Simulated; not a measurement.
**Molecular dynamics of CH5NOSi (part 1 of 4)**

- system: CH5NOSi
- method: RKS PBE0-D4/def2-SVP

It belongs to a series of runs on one base structure; here: dynamics from the start. Figures and captions count atoms from 1; the log counts them from 0 in places.

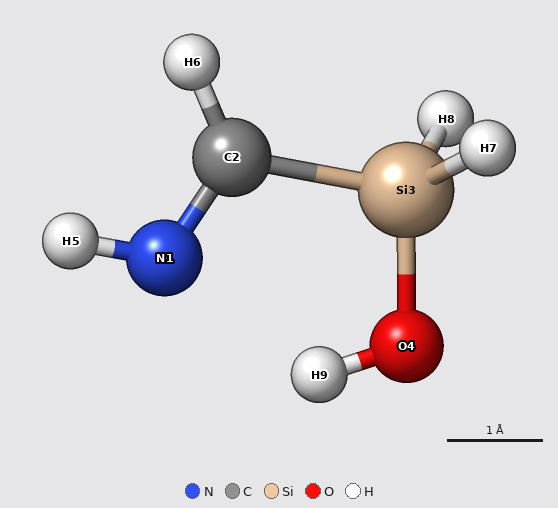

Fig. 1: The structure as given in the input (ball-and-stick view, seen at a tilt; atoms are numbered from 1 in the order of the input). Bond lengths as drawn: C–H 1.11 Å, C–N 1.27 Å, C–Si 1.90 Å, H–N 1.03 Å, H–O 0.98 Å, H–Si 1.49 Å and O–Si 1.66 Å.

Summary:

```csv
quantity,value
outcome,finished
mean temperature over the second half,186 K
trajectory,"150 steps, 75 fs"
ensemble,nvt_nose_hoover
temperature in the input,400.0 K
time step,0.5 fs
potential energy (last step),−12518.6008 eV
mean-field energy (last step),−12518.4664 eV
largest force (length of the vector) (last step),1.393 eV/Å
hardware,"1 thread of AMD EPYC (Zen 3), 24 GiB of memory available, shared host"
wall time,4.4 min
peak memory,0.17 GiB
```

So short a trajectory is not equilibrated. The temperature stays far from the 400 K of the thermostat over the second half: the run isn't equilibrated.

Input:
```yaml
crystal:
  periodic: [false, false, false]
  atoms:
    - { symbol: "N", position_ang: [-0.965313, 0.85542, -0.861889] }
    - { symbol: C, position_ang: [0.272427, 0.602359, -0.690383] }
    - { symbol: Si, position_ang: [0.576551, -0.672021, 0.691847] }
    - { symbol: O, position_ang: [-0.963634, -1.003784, 1.200489] }
    - { symbol: H, position_ang: [-1.134724, 1.541815, -1.605962] }
    - { symbol: H, position_ang: [1.069267, 1.082445, -1.292376] }
    - { symbol: H, position_ang: [1.427999, -0.075393, 1.763619] }
    - { symbol: H, position_ang: [1.279249, -1.869855, 0.143048] }
    - { symbol: H, position_ang: [-1.561842, -0.460985, 0.651607] }
basis:
  gaussian: { orbitals: def2-SVP }
hamiltonian:
  xc: pbe0
  dispersion: d4
md:
  timestep: 0.5
  n_steps: 150
  ensemble: nvt_nose_hoover
  temperature: 400.0
  initial_velocities: maxwell_boltzmann
  seed: 588405
  nose_hoover: { tau: 100.0, chain_length: 3 }
scf:
  lower_state_search: "off"
```

Command:
```bash
dft run input.yaml --threads 1 --pin off --max-ram 2048MiB --backend cpu --events-out ev --progress --plain --runs-dir out
```

Log:
```
Engine: dft, x86_64-unknown-linux-gnu
Functional definition: PBE0
  parameter a = 0.25
  parameter kappa = 0.804
  parameter beta = 0.06672455060314922
  exchange = (1 - a)*pbe_x(kappa = kappa, mu = beta*pi^2/3) + a*exact_x
  correlation = pbe_c(beta = beta)
these checks for a lower state are left out or cut short: stability, starts, cluster_reference, orbital_swaps, neighbouring_geometries, increment
913 factors; integrals over basis functions are off by at most 3.1e-4 eV
mean field evaluation 1: about -12512.7803 eV, gradient 5.5e1 eV
mean field evaluation 2: about -12504.9038 eV, gradient 8.3e1 eV
mean field evaluation 4: about -12518.6445 eV, gradient 4.1e0 eV
mean field evaluation 8: about -12518.7028 eV, gradient 4.0e-1 eV
mean field evaluation 16: about -12518.7032 eV, gradient 1.2e-5 eV
mean field -12518.70320677 eV, -460.0538573671 hartree, gradient 1.2e-6 eV, S^2 0.000000; 0 other end points of the search recorded, 0 dependent functions left out
the calculation of the forces begins
reference -12518.70323244 eV, -460.0538583102 hartree; 20, 20 occupied and 65, 65 virtual orbitals, 913 factors
md step     0: t =     0.00 fs  T =   400.0 K  F+E_penalty+E_count = -12518.83920678 eV  E_kin = 0.361928 eV  conserved = -12518.47727878 eV  (15 SCF iters)
these checks for a lower state are left out or cut short: stability, starts, cluster_reference, orbital_swaps, neighbouring_geometries, increment
913 factors; integrals over basis functions are off by at most 3.1e-4 eV
mean field -12518.69955762 eV, -460.0537232632 hartree, gradient 1.8e-6 eV, S^2 0.000000; 0 other end points of the search recorded, 0 dependent functions left out
the calculation of the forces begins
reference -12518.69958323 eV, -460.0537242043 hartree; 20, 20 occupied and 65, 65 virtual orbitals, 913 factors
md step     1: t =     0.50 fs  T =   396.1 K  F+E_penalty+E_count = -12518.83560444 eV  E_kin = 0.358377 eV  conserved = -12518.47722772 eV  (22 SCF iters, 3 dispersion substeps)
[... from here on the SCF iterations and repeated set-up lines of each step are left out, up to the last step ...]
md step     2: t =     1.00 fs  T =   384.9 K  F+E_penalty+E_count = -12518.82537765 eV  E_kin = 0.348275 eV  conserved = -12518.47710293 eV  (22 SCF iters, 3 dispersion substeps)
md step     3: t =     1.50 fs  T =   368.6 K  F+E_penalty+E_count = -12518.81044477 eV  E_kin = 0.333496 eV  conserved = -12518.47694975 eV  (22 SCF iters, 3 dispersion substeps)
md step     4: t =     2.00 fs  T =   349.6 K  F+E_penalty+E_count = -12518.79317889 eV  E_kin = 0.316359 eV  conserved = -12518.47682346 eV  (22 SCF iters, 3 dispersion substeps)
md step     5: t =     2.50 fs  T =   330.2 K  F+E_penalty+E_count = -12518.77556323 eV  E_kin = 0.298809 eV  conserved = -12518.47676146 eV  (22 SCF iters, 3 dispersion substeps)
md step     6: t =     3.00 fs  T =   311.5 K  F+E_penalty+E_count = -12518.75861200 eV  E_kin = 0.281860 eV  conserved = -12518.47676580 eV  (22 SCF iters, 3 dispersion substeps)
md step     7: t =     3.50 fs  T =   293.5 K  F+E_penalty+E_count = -12518.74231844 eV  E_kin = 0.265533 eV  conserved = -12518.47680804 eV  (22 SCF iters, 3 dispersion substeps)
md step     8: t =     4.00 fs  T =   275.5 K  F+E_penalty+E_count = -12518.72606850 eV  E_kin = 0.249253 eV  conserved = -12518.47684982 eV  (22 SCF iters, 3 dispersion substeps)
md step     9: t =     4.50 fs  T =   256.9 K  F+E_penalty+E_count = -12518.70922061 eV  E_kin = 0.232407 eV  conserved = -12518.47686295 eV  (22 SCF iters, 3 dispersion substeps)
md step    10: t =     5.00 fs  T =   237.4 K  F+E_penalty+E_count = -12518.69154842 eV  E_kin = 0.214778 eV  conserved = -12518.47683753 eV  (22 SCF iters, 3 dispersion substeps)
md step    11: t =     5.50 fs  T =   217.4 K  F+E_penalty+E_count = -12518.67341079 eV  E_kin = 0.196719 eV  conserved = -12518.47677947 eV  (22 SCF iters, 3 dispersion substeps)
md step    12: t =     6.00 fs  T =   197.9 K  F+E_penalty+E_count = -12518.65567641 eV  E_kin = 0.179083 eV  conserved = -12518.47670352 eV  (22 SCF iters, 3 dispersion substeps)
md step    13: t =     6.50 fs  T =   180.2 K  F+E_penalty+E_count = -12518.63949701 eV  E_kin = 0.163004 eV  conserved = -12518.47662858 eV  (22 SCF iters, 3 dispersion substeps)
md step    14: t =     7.00 fs  T =   165.3 K  F+E_penalty+E_count = -12518.62600914 eV  E_kin = 0.149598 eV  conserved = -12518.47657421 eV  (22 SCF iters, 3 dispersion substeps)
md step    15: t =     7.50 fs  T =   154.4 K  F+E_penalty+E_count = -12518.61602542 eV  E_kin = 0.139661 eV  conserved = -12518.47655641 eV  (22 SCF iters, 3 dispersion substeps)
md step    16: t =     8.00 fs  T =   147.5 K  F+E_penalty+E_count = -12518.60978775 eV  E_kin = 0.133431 eV  conserved = -12518.47658169 eV  (22 SCF iters, 3 dispersion substeps)
md step    17: t =     8.50 fs  T =   144.2 K  F+E_penalty+E_count = -12518.60687566 eV  E_kin = 0.130494 eV  conserved = -12518.47664149 eV  (22 SCF iters, 3 dispersion substeps)
md step    18: t =     9.00 fs  T =   143.6 K  F+E_penalty+E_count = -12518.60634750 eV  E_kin = 0.129934 eV  conserved = -12518.47671239 eV  (22 SCF iters, 3 dispersion substeps)
md step    19: t =     9.50 fs  T =   144.4 K  F+E_penalty+E_count = -12518.60710542 eV  E_kin = 0.130683 eV  conserved = -12518.47676463 eV  (22 SCF iters, 3 dispersion substeps)
md step    20: t =    10.00 fs  T =   145.8 K  F+E_penalty+E_count = -12518.60834474 eV  E_kin = 0.131956 eV  conserved = -12518.47677804 eV  (22 SCF iters, 3 dispersion substeps)
md step    21: t =    10.50 fs  T =   147.6 K  F+E_penalty+E_count = -12518.60985162 eV  E_kin = 0.133538 eV  conserved = -12518.47675552 eV  (22 SCF iters, 3 dispersion substeps)
md step    22: t =    11.00 fs  T =   150.0 K  F+E_penalty+E_count = -12518.61195153 eV  E_kin = 0.135727 eV  conserved = -12518.47672401 eV  (22 SCF iters, 3 dispersion substeps)
md step    23: t =    11.50 fs  T =   153.6 K  F+E_penalty+E_count = -12518.61510456 eV  E_kin = 0.138949 eV  conserved = -12518.47671801 eV  (22 SCF iters, 3 dispersion substeps)
md step    24: t =    12.00 fs  T =   158.3 K  F+E_penalty+E_count = -12518.61939162 eV  E_kin = 0.143267 eV  conserved = -12518.47675638 eV  (22 SCF iters, 3 dispersion substeps)
md step    25: t =    12.50 fs  T =   163.7 K  F+E_penalty+E_count = -12518.62423547 eV  E_kin = 0.148114 eV  conserved = -12518.47682908 eV  (22 SCF iters, 3 dispersion substeps)
md step    26: t =    13.00 fs  T =   168.5 K  F+E_penalty+E_count = -12518.62855015 eV  E_kin = 0.152436 eV  conserved = -12518.47690406 eV  (22 SCF iters, 3 dispersion substeps)
md step    27: t =    13.50 fs  T =   171.5 K  F+E_penalty+E_count = -12518.63121879 eV  E_kin = 0.155150 eV  conserved = -12518.47694785 eV  (21 SCF iters, 3 dispersion substeps)
md step    28: t =    14.00 fs  T =   172.0 K  F+E_penalty+E_count = -12518.63160106 eV  E_kin = 0.155632 eV  conserved = -12518.47694323 eV  (21 SCF iters, 3 dispersion substeps)
md step    29: t =    14.50 fs  T =   170.2 K  F+E_penalty+E_count = -12518.62979822 eV  E_kin = 0.153975 eV  conserved = -12518.47689541 eV  (21 SCF iters, 3 dispersion substeps)
md step    30: t =    15.00 fs  T =   166.8 K  F+E_penalty+E_count = -12518.62657780 eV  E_kin = 0.150926 eV  conserved = -12518.47682648 eV  (21 SCF iters, 3 dispersion substeps)
md step    31: t =    15.50 fs  T =   163.1 K  F+E_penalty+E_count = -12518.62303521 eV  E_kin = 0.147549 eV  conserved = -12518.47676451 eV  (21 SCF iters, 3 dispersion substeps)
md step    32: t =    16.00 fs  T =   160.0 K  F+E_penalty+E_count = -12518.62015809 eV  E_kin = 0.144810 eV  conserved = -12518.47673210 eV  (15 SCF iters, 3 dispersion substeps)
md step    33: t =    16.50 fs  T =   158.3 K  F+E_penalty+E_count = -12518.61846842 eV  E_kin = 0.143223 eV  conserved = -12518.47673912 eV  (15 SCF iters, 3 dispersion substeps)
md step    34: t =    17.00 fs  T =   157.7 K  F+E_penalty+E_count = -12518.61786795 eV  E_kin = 0.142695 eV  conserved = -12518.47677901 eV  (15 SCF iters, 3 dispersion substeps)
md step    35: t =    17.50 fs  T =   157.6 K  F+E_penalty+E_count = -12518.61774151 eV  E_kin = 0.142633 eV  conserved = -12518.47683124 eV  (15 SCF iters, 3 dispersion substeps)
md step    36: t =    18.00 fs  T =   157.2 K  F+E_penalty+E_count = -12518.61727977 eV  E_kin = 0.142255 eV  conserved = -12518.47686878 eV  (15 SCF iters, 3 dispersion substeps)
md step    37: t =    18.50 fs  T =   155.8 K  F+E_penalty+E_count = -12518.61590428 eV  E_kin = 0.141005 eV  conserved = -12518.47686828 eV  (15 SCF iters, 3 dispersion substeps)
md step    38: t =    19.00 fs  T =   153.5 K  F+E_penalty+E_count = -12518.61363502 eV  E_kin = 0.138912 eV  conserved = -12518.47681937 eV  (15 SCF iters, 3 dispersion substeps)
md step    39: t =    19.50 fs  T =   151.1 K  F+E_penalty+E_count = -12518.61124772 eV  E_kin = 0.136742 eV  conserved = -12518.47673174 eV  (15 SCF iters, 3 dispersion substeps)
md step    40: t =    20.00 fs  T =   150.1 K  F+E_penalty+E_count = -12518.61011557 eV  E_kin = 0.135839 eV  conserved = -12518.47663578 eV  (15 SCF iters, 3 dispersion substeps)
md step    41: t =    20.50 fs  T =   152.1 K  F+E_penalty+E_count = -12518.61172831 eV  E_kin = 0.137652 eV  conserved = -12518.47657384 eV  (15 SCF iters, 3 dispersion substeps)
md step    42: t =    21.00 fs  T =   158.1 K  F+E_penalty+E_count = -12518.61703038 eV  E_kin = 0.143091 eV  conserved = -12518.47658281 eV  (15 SCF iters, 3 dispersion substeps)
md step    43: t =    21.50 fs  T =   168.0 K  F+E_penalty+E_count = -12518.62586601 eV  E_kin = 0.151996 eV  conserved = -12518.47667092 eV  (14 SCF iters, 3 dispersion substeps)
md step    44: t =    22.00 fs  T =   180.2 K  F+E_penalty+E_count = -12518.63686290 eV  E_kin = 0.163029 eV  conserved = -12518.47680872 eV  (16 SCF iters, 3 dispersion substeps)
md step    45: t =    22.50 fs  T =   192.4 K  F+E_penalty+E_count = -12518.64789077 eV  E_kin = 0.174115 eV  conserved = -12518.47694119 eV  (21 SCF iters, 3 dispersion substeps)
md step    46: t =    23.00 fs  T =   202.5 K  F+E_penalty+E_count = -12518.65690599 eV  E_kin = 0.183262 eV  conserved = -12518.47701602 eV  (21 SCF iters, 3 dispersion substeps)
md step    47: t =    23.50 fs  T =   209.3 K  F+E_penalty+E_count = -12518.66275755 eV  E_kin = 0.189341 eV  conserved = -12518.47700886 eV  (21 SCF iters, 3 dispersion substeps)
md step    48: t =    24.00 fs  T =   212.7 K  F+E_penalty+E_count = -12518.66556906 eV  E_kin = 0.192461 eV  conserved = -12518.47693134 eV  (21 SCF iters, 3 dispersion substeps)
md step    49: t =    24.50 fs  T =   214.2 K  F+E_penalty+E_count = -12518.66656748 eV  E_kin = 0.193808 eV  conserved = -12518.47682099 eV  (21 SCF iters, 3 dispersion substeps)
md step    50: t =    25.00 fs  T =   215.6 K  F+E_penalty+E_count = -12518.66750225 eV  E_kin = 0.195085 eV  conserved = -12518.47672305 eV  (21 SCF iters, 3 dispersion substeps)
md step    51: t =    25.50 fs  T =   218.6 K  F+E_penalty+E_count = -12518.66993606 eV  E_kin = 0.197821 eV  conserved = -12518.47667304 eV  (21 SCF iters, 3 dispersion substeps)
md step    52: t =    26.00 fs  T =   224.1 K  F+E_penalty+E_count = -12518.67467603 eV  E_kin = 0.202808 eV  conserved = -12518.47668727 eV  (21 SCF iters, 3 dispersion substeps)
md step    53: t =    26.50 fs  T =   231.9 K  F+E_penalty+E_count = -12518.68150465 eV  E_kin = 0.209837 eV  conserved = -12518.47676102 eV  (20 SCF iters, 3 dispersion substeps)
md step    54: t =    27.00 fs  T =   240.7 K  F+E_penalty+E_count = -12518.68924721 eV  E_kin = 0.217758 eV  conserved = -12518.47687212 eV  (21 SCF iters, 3 dispersion substeps)
md step    55: t =    27.50 fs  T =   248.5 K  F+E_penalty+E_count = -12518.69612217 eV  E_kin = 0.224822 eV  conserved = -12518.47698736 eV  (21 SCF iters, 3 dispersion substeps)
md step    56: t =    28.00 fs  T =   253.3 K  F+E_penalty+E_count = -12518.70027259 eV  E_kin = 0.229206 eV  conserved = -12518.47706973 eV  (20 SCF iters, 3 dispersion substeps)
md step    57: t =    28.50 fs  T =   253.7 K  F+E_penalty+E_count = -12518.70035562 eV  E_kin = 0.229596 eV  conserved = -12518.47708785 eV  (20 SCF iters, 3 dispersion substeps)
md step    58: t =    29.00 fs  T =   249.4 K  F+E_penalty+E_count = -12518.69603714 eV  E_kin = 0.225665 eV  conserved = -12518.47702723 eV  (21 SCF iters, 3 dispersion substeps)
md step    59: t =    29.50 fs  T =   241.3 K  F+E_penalty+E_count = -12518.68821113 eV  E_kin = 0.218288 eV  conserved = -12518.47690113 eV  (21 SCF iters, 3 dispersion substeps)
md step    60: t =    30.00 fs  T =   231.3 K  F+E_penalty+E_count = -12518.67878362 eV  E_kin = 0.209325 eV  conserved = -12518.47675284 eV  (21 SCF iters, 3 dispersion substeps)
md step    61: t =    30.50 fs  T =   222.1 K  F+E_penalty+E_count = -12518.66999952 eV  E_kin = 0.200960 eV  conserved = -12518.47664133 eV  (21 SCF iters, 3 dispersion substeps)
md step    62: t =    31.00 fs  T =   215.3 K  F+E_penalty+E_count = -12518.66354062 eV  E_kin = 0.194832 eV  conserved = -12518.47661207 eV  (21 SCF iters, 3 dispersion substeps)
md step    63: t =    31.50 fs  T =   211.5 K  F+E_penalty+E_count = -12518.65983495 eV  E_kin = 0.191368 eV  conserved = -12518.47666994 eV  (21 SCF iters, 3 dispersion substeps)
md step    64: t =    32.00 fs  T =   209.7 K  F+E_penalty+E_count = -12518.65797877 eV  E_kin = 0.189706 eV  conserved = -12518.47677510 eV  (21 SCF iters, 3 dispersion substeps)
md step    65: t =    32.50 fs  T =   208.1 K  F+E_penalty+E_count = -12518.65633171 eV  E_kin = 0.188270 eV  conserved = -12518.47686704 eV  (21 SCF iters, 3 dispersion substeps)
md step    66: t =    33.00 fs  T =   205.2 K  F+E_penalty+E_count = -12518.65343298 eV  E_kin = 0.185644 eV  conserved = -12518.47689894 eV  (21 SCF iters, 3 dispersion substeps)
md step    67: t =    33.50 fs  T =   200.4 K  F+E_penalty+E_count = -12518.64872795 eV  E_kin = 0.181282 eV  conserved = -12518.47685925 eV  (21 SCF iters, 3 dispersion substeps)
md step    68: t =    34.00 fs  T =   194.2 K  F+E_penalty+E_count = -12518.64277603 eV  E_kin = 0.175722 eV  conserved = -12518.47676759 eV  (21 SCF iters, 3 dispersion substeps)
md step    69: t =    34.50 fs  T =   188.2 K  F+E_penalty+E_count = -12518.63695885 eV  E_kin = 0.170306 eV  conserved = -12518.47666173 eV  (21 SCF iters, 3 dispersion substeps)
md step    70: t =    35.00 fs  T =   184.2 K  F+E_penalty+E_count = -12518.63291678 eV  E_kin = 0.166643 eV  conserved = -12518.47657615 eV  (21 SCF iters, 3 dispersion substeps)
md step    71: t =    35.50 fs  T =   183.5 K  F+E_penalty+E_count = -12518.63199873 eV  E_kin = 0.166060 eV  conserved = -12518.47653508 eV  (21 SCF iters, 3 dispersion substeps)
md step    72: t =    36.00 fs  T =   187.0 K  F+E_penalty+E_count = -12518.63487843 eV  E_kin = 0.169229 eV  conserved = -12518.47654706 eV  (21 SCF iters, 3 dispersion substeps)
md step    73: t =    36.50 fs  T =   194.5 K  F+E_penalty+E_count = -12518.64139876 eV  E_kin = 0.176004 eV  conserved = -12518.47660815 eV  (21 SCF iters, 3 dispersion substeps)
md step    74: t =    37.00 fs  T =   205.0 K  F+E_penalty+E_count = -12518.65062545 eV  E_kin = 0.185471 eV  conserved = -12518.47670301 eV  (21 SCF iters, 3 dispersion substeps)
md step    75: t =    37.50 fs  T =   216.8 K  F+E_penalty+E_count = -12518.66108840 eV  E_kin = 0.196190 eV  conserved = -12518.47680670 eV  (21 SCF iters, 3 dispersion substeps)
md step    76: t =    38.00 fs  T =   228.3 K  F+E_penalty+E_count = -12518.67117600 eV  E_kin = 0.206579 eV  conserved = -12518.47688910 eV  (20 SCF iters, 3 dispersion substeps)
md step    77: t =    38.50 fs  T =   238.0 K  F+E_penalty+E_count = -12518.67960497 eV  E_kin = 0.215381 eV  conserved = -12518.47692406 eV  (21 SCF iters, 3 dispersion substeps)
md step    78: t =    39.00 fs  T =   245.4 K  F+E_penalty+E_count = -12518.68581985 eV  E_kin = 0.222046 eV  conserved = -12518.47690145 eV  (21 SCF iters, 3 dispersion substeps)
md step    79: t =    39.50 fs  T =   250.7 K  F+E_penalty+E_count = -12518.69013899 eV  E_kin = 0.226875 eV  conserved = -12518.47683619 eV  (21 SCF iters, 3 dispersion substeps)
md step    80: t =    40.00 fs  T =   255.1 K  F+E_penalty+E_count = -12518.69352458 eV  E_kin = 0.230791 eV  conserved = -12518.47676387 eV  (21 SCF iters, 3 dispersion substeps)
md step    81: t =    40.50 fs  T =   259.5 K  F+E_penalty+E_count = -12518.69703991 eV  E_kin = 0.234816 eV  conserved = -12518.47672430 eV  (21 SCF iters, 3 dispersion substeps)
```
